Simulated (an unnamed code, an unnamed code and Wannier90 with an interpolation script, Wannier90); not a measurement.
# G0W0 band structure of AlN (P6_3mc), part 2 of 3

G0W0 gives levels on a mesh alone; what do the bands of AlN (P6_3mc) look like between the points?

unnamed code; LDA, Wannier functions and G0W0, plane waves, PAW. Known limits of the many-body steps: not at the basis limit.

So far. Step 2 (LDA bands): The gap is direct, at Γ.

The database entry behind the starting cell differs from later determinations by our own check (inner coordinate u about 0.002 short), so it need not match the best structure at ambient conditions.

### Step 4. Wannier functions by Wannier90 (Al:3s Al:3p N:2p) on 9×9×4

Localised functions give a small Hamiltonian that interpolates between mesh points at no cost.

This step: maximally localised Wannier functions from the overlaps of LDA states (plane waves, PAW).

Input file w.win:

```
num_iter = 1200
conv_tol = 1.0e-8
conv_window = 5
dis_num_iter = 4000
dis_conv_tol = 1.0e-8
dis_mix_ratio = 0.7
write_hr = true
use_ws_distance = false
num_print_cycles = 50
! dft wannier90 interface
! projections by site (counted from 0) and shell: 0 3S, 1 3S, 0 3P, 1 3P, 2 2P, 3 2P
! states of the run's bands (counted from 1): 1-19
num_bands = 19
num_wann  = 14
dis_win_min = 0.66
dis_win_max = 23.61
dis_froz_min = 0.66
dis_froz_max = 14.06
guiding_centres = true
shell_list = 2 1

begin unit_cell_cart
Ang
        3.112999998856294                      0.0                      0.0
       -1.556499999428147        2.695937080990479                      0.0
                      0.0                      0.0                    4.981
end unit_cell_cart

begin atoms_frac
Al        0.3333333333333333       0.6666666666666666                      0.0
Al        0.6666666666666666       0.3333333333333333                      0.5
N         0.3333333333333333       0.6666666666666666                     0.38
N         0.6666666666666666       0.3333333333333333                     0.88
end atoms_frac

mp_grid = 9 9 4

[... the mesh's points ...]
```

Started as:

```console
$ OMP_NUM_THREADS=1 mpirun -n 8 wannier90.x w > wannier90.x.log
```

Log:

```text
TEM
                                    ------

                              Lattice Vectors (Ang)
                    a_1     3.113000   0.000000   0.000000
                    a_2    -1.556500   2.695937   0.000000
                    a_3     0.000000   0.000000   4.981000

                   Unit Cell Volume:      41.80280  (Ang^3)

                        Reciprocal-Space Vectors (Ang^-1)
                    b_1     2.018370   1.165306  -0.000000
                    b_2     0.000000   2.330613   0.000000
                    b_3     0.000000  -0.000000   1.261430

 *----------------------------------------------------------------------------*
 |   Site       Fractional Coordinate          Cartesian Coordinate (Ang)     |
 +----------------------------------------------------------------------------+
 | al   1   0.33333   0.66667   0.00000   |    0.00000   1.79729   0.00000    |
 | al   2   0.66667   0.33333   0.50000   |    1.55650   0.89865   2.49050    |
 | n    1   0.33333   0.66667   0.38000   |    0.00000   1.79729   1.89278    |
 | n    2   0.66667   0.33333   0.88000   |    1.55650   0.89865   4.38328    |
 *----------------------------------------------------------------------------*
                                ------------
                                K-POINT GRID
                                ------------

             Grid size =  9 x  9 x  4      Total points =  324

 *---------------------------------- MAIN ------------------------------------*
 |  Number of Wannier Functions               :                14             |
 |  Number of Objective Wannier Functions     :                14             |
 |  Number of input Bloch states              :                19             |
 |  Output verbosity (1=low, 5=high)          :                 1             |
 |  Timing Level (1=low, 5=high)              :                 1             |
 |  Optimisation (0=memory, 3=speed)          :                 3             |
 |  Length Unit                               :               Ang             |
 |  Post-processing setup (write *.nnkp)      :                 F             |
 |  Using Gamma-only branch of algorithms     :                 F             |
 *----------------------------------------------------------------------------*
 *------------------------------- WANNIERISE ---------------------------------*
 |  Total number of iterations                :              1200             |
 |  Number of CG steps before reset           :                 5             |
 |  Trial step length for line search         :             2.000             |
 |  Convergence tolerence                     :         0.100E-07             |
 |  Convergence window                        :                 5             |
 |  Iterations between writing output         :                50             |
 |  Iterations between backing up to disk     :               100             |
 |  Write r^2_nm to file                      :                 F             |
 |  Write xyz WF centres to file              :                 F             |
 |  Write on-site energies <0n|H|0n> to file  :                 F             |
 |  Use guiding centre to control phases      :                 T             |
 |  Use phases for initial projections        :                 F             |
 |  Iterations before starting guiding centres:                 0             |
 |  Iterations between using guiding centres  :                 1             |
 *----------------------------------------------------------------------------*
 *------------------------------- DISENTANGLE --------------------------------*
 |  Using band disentanglement                :                 T             |
 |  Total number of iterations                :              4000             |
 |  Mixing ratio                              :             0.700             |
 |  Convergence tolerence                     :         1.000E-08             |
 |  Convergence window                        :                 3             |
 *----------------------------------------------------------------------------*
 *-------------------------------- PLOTTING ----------------------------------*
 |  Plotting Hamiltonian in WF basis          :                 T             |
 *----------------------------------------------------------------------------*

 *---------------------------------- K-MESH ----------------------------------*
 +----------------------------------------------------------------------------+
 |                    Distance to Nearest-Neighbour Shells                    |
 |                    ------------------------------------                    |
 |          Shell             Distance (Ang^-1)          Multiplicity         |
 |          -----             -----------------          ------------         |
 |             1                   0.258957                      6            |
 |             2                   0.315358                      2            |
 |             3                   0.408055                     12            |
 |             4                   0.448527                      6            |
 |             5                   0.517914                      6            |
 |             6                   0.548294                     12            |
[...]
WF centre and spread    6  (  1.556500,  0.898646,  1.897783 )     3.17627914
  WF centre and spread    7  (  1.556500,  0.524474,  2.775756 )     3.04089788
  WF centre and spread    8  (  1.556500,  1.279013,  2.775754 )     3.04259624
  WF centre and spread    9  ( -0.000000,  1.797291,  1.868251 )     1.02706489
  WF centre and spread   10  ( -0.000000,  1.774411,  1.916376 )     1.02014118
[...]
Sum of centres and spreads ( 10.895500, 18.871560, 28.790085 )    29.68416271

      0     0.297E+02     0.0000000000       29.6841627123       0.60  <-- CONV
        O_D=      0.3187076 O_OD=     10.2887480 O_TOT=     29.6841627 <-- SPRD
 ------------------------------------------------------------------------------
 Cycle:      1
[...]
[... cut ...]
081,  2.824918 )     1.95890299
[...]
Sum of centres and spreads ( 10.895500, 18.871560, 28.785611 )    21.07273852

    350    -0.208E-07     0.0001077174       21.0727385243       4.24  <-- CONV
        O_D=      0.1552905 O_OD=      1.8407409 O_TOT=     21.0727385 <-- SPRD
 Delta: O_D= -0.4514235E-07 O_OD=  0.2433955E-07 O_TOT= -0.2080280E-07 <-- DLTA
 ------------------------------------------------------------------------------
 Cycle:    400
[...]
Sum of centres and spreads ( 10.895500, 18.871560, 28.785609 )    21.07273715

    400    -0.806E-08     0.0000534755       21.0727371461       4.76  <-- CONV
        O_D=      0.1552923 O_OD=      1.8407377 O_TOT=     21.0727371 <-- SPRD
 Delta: O_D= -0.2878191E-07 O_OD=  0.2072086E-07 O_TOT= -0.8061061E-08 <-- DLTA
 ------------------------------------------------------------------------------
 Cycle:    450
[...]
Sum of centres and spreads ( 10.895500, 18.871560, 28.785607 )    21.07273594

    450    -0.531E-07     0.0001321131       21.0727359388       5.28  <-- CONV
        O_D=      0.1552940 O_OD=      1.8407348 O_TOT=     21.0727359 <-- SPRD
 Delta: O_D=  0.1721300E-06 O_OD= -0.2252515E-06 O_TOT= -0.5312144E-07 <-- DLTA
 ------------------------------------------------------------------------------
 Cycle:    500
[...]
Sum of centres and spreads ( 10.895500, 18.871560, 28.785610 )    21.07273487

    500    -0.184E-07     0.0000861733       21.0727348731       5.80  <-- CONV
        O_D=      0.1552950 O_OD=      1.8407328 O_TOT=     21.0727349 <-- SPRD
 Delta: O_D= -0.8900660E-07 O_OD=  0.7058827E-07 O_TOT= -0.1841833E-07 <-- DLTA
 ------------------------------------------------------------------------------
 Cycle:    550
[...]
Sum of centres and spreads ( 10.895500, 18.871560, 28.785611 )    21.07273409

    550     0.160E-06     0.0000682721       21.0727340863       6.32  <-- CONV
        O_D=      0.1552962 O_OD=      1.8407308 O_TOT=     21.0727341 <-- SPRD
 Delta: O_D=  0.1715318E-06 O_OD= -0.1125509E-07 O_TOT=  0.1602767E-06 <-- DLTA
 ------------------------------------------------------------------------------
 Cycle:    600
[...]
Sum of centres and spreads ( 10.895500, 18.871560, 28.785611 )    21.07273268

    600    -0.187E-07     0.0000996921       21.0727326848       6.84  <-- CONV
        O_D=      0.1552977 O_OD=      1.8407279 O_TOT=     21.0727327 <-- SPRD
 Delta: O_D=  0.2585456E-06 O_OD= -0.2772727E-06 O_TOT= -0.1872710E-07 <-- DLTA
 ------------------------------------------------------------------------------
 Cycle:    650
[...]
Sum of centres and spreads ( 10.895500, 18.871560, 28.785609 )    21.07273194

    650    -0.109E-07     0.0000787697       21.0727319359       7.37  <-- CONV
        O_D=      0.1552990 O_OD=      1.8407259 O_TOT=     21.0727319 <-- SPRD
 Delta: O_D= -0.1455422E-06 O_OD=  0.1346756E-06 O_TOT= -0.1086664E-07 <-- DLTA
 ------------------------------------------------------------------------------
 Cycle:    700
[...]
Sum of centres and spreads ( 10.895500, 18.871560, 28.785610 )    21.07273110

    700    -0.708E-08     0.0000610104       21.0727311001       7.88  <-- CONV
        O_D=      0.1553000 O_OD=      1.8407240 O_TOT=     21.0727311 <-- SPRD
 Delta: O_D= -0.4364725E-08 O_OD= -0.2714648E-08 O_TOT= -0.7079372E-08 <-- DLTA
 ------------------------------------------------------------------------------

             <<<     Delta < 1.000E-08  over  5 iterations     >>>
             <<< Wannierisation convergence criteria satisfied >>>

 Final State
[...]
WF centre and spread   10  ( -0.000006,  1.782435,  1.906426 )     0.88331877
  WF centre and spread   11  (  0.000004,  1.812685,  1.906422 )     0.88331204
  WF centre and spread   12  (  1.556502,  0.898961,  4.364434 )     0.88671977
  WF centre and spread   13  (  1.556494,  0.913502,  4.396926 )     0.88331879
  WF centre and spread   14  (  1.556504,  0.883252,  4.396922 )     0.88331204
  Sum of centres and spreads ( 10.895500, 18.871560, 28.785609 )    21.07273091

         Spreads (Ang^2)       Omega I      =    19.076707080
        ================       Omega D      =     0.155300362
                               Omega OD     =     1.840723467
    Final Spread (Ang^2)       Omega Total  =    21.072730909
 ------------------------------------------------------------------------------

 Writing checkpoint file w.chk... done

 *---------------------------------------------------------------------------*
 |                               PLOTTING                                    |
 *---------------------------------------------------------------------------*

 All done: wannier90 exiting
```

This step gave:

```yaml
gauge_invariant_spread: 19.08 Å²
diagonal_spread: 0.1553 Å²
off_diagonal_spread: 1.841 Å²
total_spread: 21.07 Å²
disentanglement_steps: 136
r_m_s_interpolation_error: 0.003104 eV
r_m_s_error_near_the_gap: 0.003903 eV
```

Near the gap the model misses directly solved bands by 3.9 meV r.m.s. and by 40 meV at most in the window tested. This tests the starting bands, not the corrections carried with them.

Wannier functions, by row:

```tsv
function	x (Å)	y (Å)	z (Å)	spread (Å²)	nearest atom	distance (Å)
1	-0.768	2.241	0.334	1.959	Al1	0.948
2	0.788	0.455	2.825	1.959	Al2	0.948
3	0	1.797	-1.014	2.006	Al1	1.014
4	0.768	2.241	0.334	1.959	Al1	0.948
5	0	0.91	0.334	1.959	Al1	0.948
6	1.556	0.899	1.477	2.006	Al2	1.014
7	2.325	0.455	2.825	1.959	Al2	0.948
8	1.556	1.786	2.825	1.959	Al2	0.948
9	0	1.797	1.874	0.887	N3	0.019
10	0	1.782	1.906	0.883	N3	0.02
11	0	1.813	1.906	0.883	N3	0.021
12	1.557	0.899	4.364	0.887	N4	0.019
13	1.556	0.914	4.397	0.883	N4	0.02
14	1.557	0.883	4.397	0.883	N4	0.021
```

Frozen up to 7.24 eV; above it the model need not follow the bands. The electronic bands at the labelled points (eV, zero at the valence-band top):

```tsv
point	band 5	band 6	band 7	band 8	band 9	band 10	band 11	band 12
Γ	-0.83	-0.18	-0.18	0.00	4.24	6.56	10.48	11.09
M	-3.35	-2.07	-1.79	-0.66	5.69	5.72	8.73	10.15
K	-3.78	-2.43	-2.39	-2.39	4.93	8.24	9.56	9.56
Γ	-0.83	-0.18	-0.18	0.00	4.24	6.56	10.48	11.09
A	-0.52	-0.52	-0.52	-0.52	6.42	6.42	10.18	10.18
L	-1.44	-1.44	-1.36	-1.36	5.21	5.21	9.91	9.91
H	-3.86	-3.86	-0.79	-0.79	7.31	7.31	7.75	7.75
A	-0.52	-0.52	-0.52	-0.52	6.42	6.42	10.18	10.18
jump to L	-1.44	-1.44	-1.36	-1.36	5.21	5.21	9.91	9.91
M	-3.35	-2.07	-1.79	-0.66	5.69	5.72	8.73	10.15
jump to H	-3.86	-3.86	-0.79	-0.79	7.31	7.31	7.75	7.75
K	-3.78	-2.43	-2.39	-2.39	4.93	8.24	9.56	9.56
```

The same for Kohn-Sham, solved directly:

```tsv
point	band 5	band 6	band 7	band 8	band 9	band 10	band 11	band 12
Γ	-0.83	-0.18	-0.18	0.00	4.24	6.56	10.48	10.98
M	-3.35	-2.07	-1.79	-0.66	5.69	5.70	8.11	10.16
K	-3.78	-2.43	-2.39	-2.39	4.93	8.24	9.56	9.56
Γ	-0.83	-0.18	-0.18	0.00	4.24	6.56	10.48	10.98
A	-0.52	-0.52	-0.52	-0.52	6.42	6.42	10.18	10.18
L	-1.44	-1.44	-1.36	-1.36	5.22	5.22	9.12	9.12
H	-3.86	-3.86	-0.79	-0.79	7.31	7.31	7.75	7.75
A	-0.52	-0.52	-0.52	-0.52	6.42	6.42	10.18	10.18
L	-1.44	-1.44	-1.36	-1.36	5.22	5.22	9.12	9.12
M	-3.35	-2.07	-1.79	-0.66	5.69	5.70	8.11	10.16
H	-3.86	-3.86	-0.79	-0.79	7.31	7.31	7.75	7.75
K	-3.78	-2.43	-2.39	-2.39	4.93	8.24	9.56	9.56
```

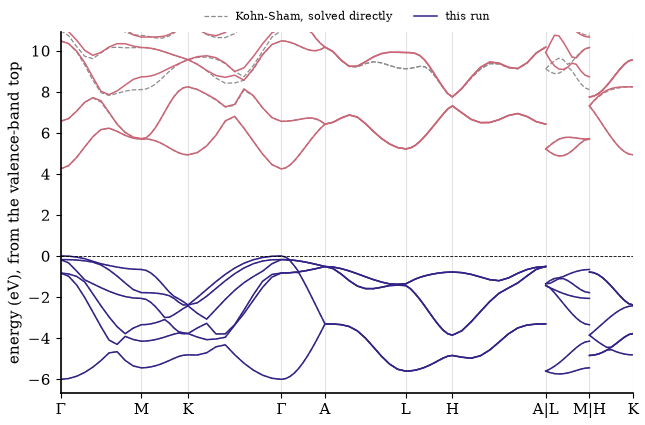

Electronic bands along the path; lines of filled and empty bands in two colours; dashed: Kohn-Sham, solved directly.

(Part 2 of 3 ends here.)

[Paths, hosts, dates, memory and timing lines, banners, echoed tables and standing remarks are left out of the program output.]

[Logs are printed without paths, hosts, clocks, repeated set-up lines and the standing remarks that a program may print on its own settings, such as how far it seeks lower states.]

[Runs of the session that timed out or met a known fault of the program may be left out.]

[Hosts, paths, dates, database ids (printed as entryN), source tags and the programs' standing remarks are cut or masked in the printed files.]
